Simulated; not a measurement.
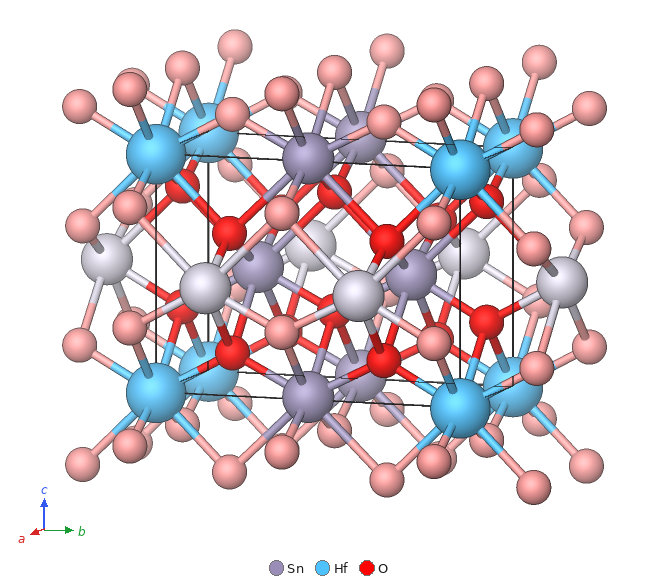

A ball-and-stick rendering, viewed slightly off an axis. The wireframe shows the conventional unit cell. Outside the box, the atoms bonded to those within are drawn, in fainter colours.

HfSn₃O₈, space group Pmm2 (No. 25), a = 3.517 Å, b = 7.206 Å, c = 5.382 Å, α = 90.00°, β = 90.00°, γ = 90.00°. The structure was taken from a structure type filled with these elements by a generator (whether the compound takes this form wasn't checked). Earlier steps of the study, as a rule a relaxation of our own, may have changed the cell and positions, so they can lie some per cent off the listed ones. A calculation with the program used it as input.

This one geometry was computed with an electronic-structure code (DFT, plane waves, PAW) at five levels of theory: PBE with spin-orbit coupling, r2SCAN, PBE, HSE06 and PBE0. It was relaxed beforehand with r2SCAN.

### Which level gives the highest pressure at this volume, and what does that say about its equilibrium volume?

Highest: PBE with spin-orbit coupling (7.5 GPa) and PBE (7.6 GPa), which points to the largest equilibrium volume. Lowest, with the smallest volume: HSE06 (-1.6 GPa) and PBE0 (-1.6 GPa). Levels within 0.5 GPa of each other can't be told apart.

### How does the band gap change with the level of theory?

PBE: a gap of 1.80 eV, indirect; PBE with spin-orbit coupling: a gap of 1.81 eV, indirect; r2SCAN: a gap of 2.37 eV, indirect; HSE06: a gap of 3.25 eV, indirect; PBE0: a gap of 3.97 eV, indirect.

### Collect the results in a table.

| level | cutoff (eV) | k-mesh of the run's cell | gap (eV) | pressure (GPa) |
| --- | --- | --- | --- | --- |
| PBE with spin-orbit coupling | 420 | 8×4×6 | 1.81 | 7.5 |
| r2SCAN | 500 | 8×4×6 | 2.37 | 0.0 |
| PBE | 420 | 8×4×6 | 1.80 | 7.6 |
| HSE06 | 420 | 4×2×4 | 3.25 | -1.6 |
| PBE0 | 420 | 4×2×4 | 3.97 | -1.6 |

Gaps are taken on the k-mesh, the band path or extra points of each run.

Time and hardware: 5 timed runs behind this (inputs of 12 atoms) took 7.1 to 56 s of wall time each (median 11 s), on one NVIDIA H100 GPU, with 2 threads of AMD EPYC 7R13 (Zen 3). For example: r2SCAN single point, 7.1 s; PBE band structure, 11 s; PBE0 single point, 49 s; HSE06 single point, 56 s. Each time covers all that its run computed. The hosts were shared with other jobs. The program was a development build.
